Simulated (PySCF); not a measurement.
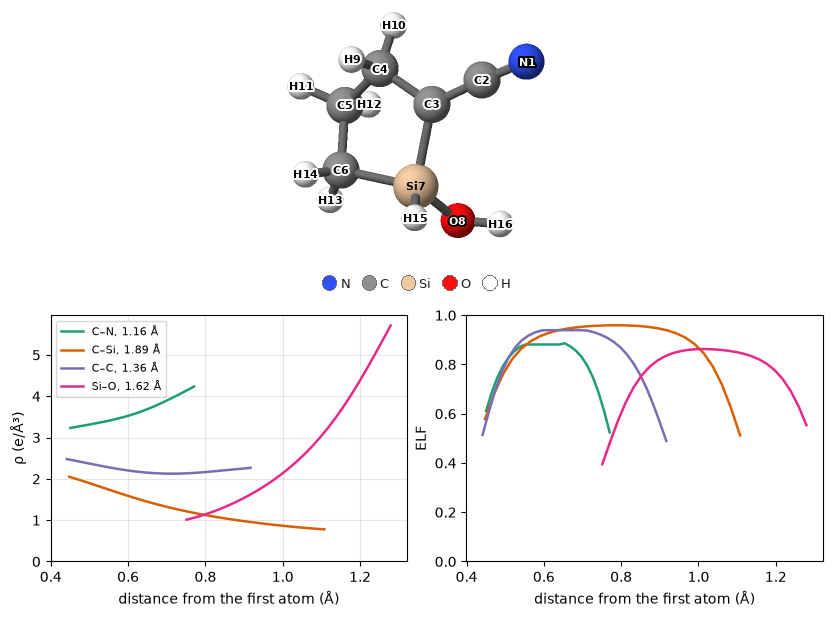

The picture shows: C5H8NOSi (doublet). Electron density and ELF along straight lines between neighbouring atoms. The curves leave out the atomic cores. The structure is drawn too.

Geometry: GFN2-xTB.

Level of theory: UKS B3LYP, pcH-1 on C H N O Si, non-relativistic, mean-field spin-orbit, GIAO in PySCF 2.14.0, density-fitted response routines.

```csv
atom,x (Å),y (Å),z (Å)
N,0.7440,3.5659,-0.1928
C,0.4048,2.4607,-0.0680
C,0.0891,1.1464,0.0653
C,-1.3032,0.6302,-0.0200
C,-1.2440,-0.8504,-0.4109
C,-0.1147,-1.5353,0.3655
Si,1.2885,-0.2568,0.4482
O,2.3609,-0.5670,-0.7318
H,-1.7642,0.7259,0.9720
H,-1.9151,1.2148,-0.7125
H,-2.2056,-1.3331,-0.2287
H,-1.0321,-0.9170,-1.4798
H,0.1712,-2.4675,-0.1146
H,-0.4566,-1.7864,1.3694
H,1.9577,-0.0937,1.7374
H,3.0116,0.0724,-1.0101
```

> What can be read from the curves?

C–N (1.16 Å): ρ is about 3.5 e/Å³ halfway; the ELF peaks at about 0.90 between the atoms (a multiple bond).
C–Si (1.89 Å): ρ is about 0.93 e/Å³ halfway; the ELF peaks at about 0.95 between the atoms, as expected for localised, covalent bonding.
C–C (1.36 Å): ρ at the midpoint is about 2.1 e/Å³; the ELF peaks at about 0.95 between the atoms: a covalent bond.
Si–O (1.62 Å): ρ is about 1.2 e/Å³ halfway; the ELF peaks at about 0.85 between the atoms, as expected for a short, strongly polar bond.

Run time: the PySCF run behind this (16 atoms in its input) took 1.7 min on one thread of Arm Neoverse V2, with a peak memory of 0.96 GiB. The host was shared, so the time is rough.
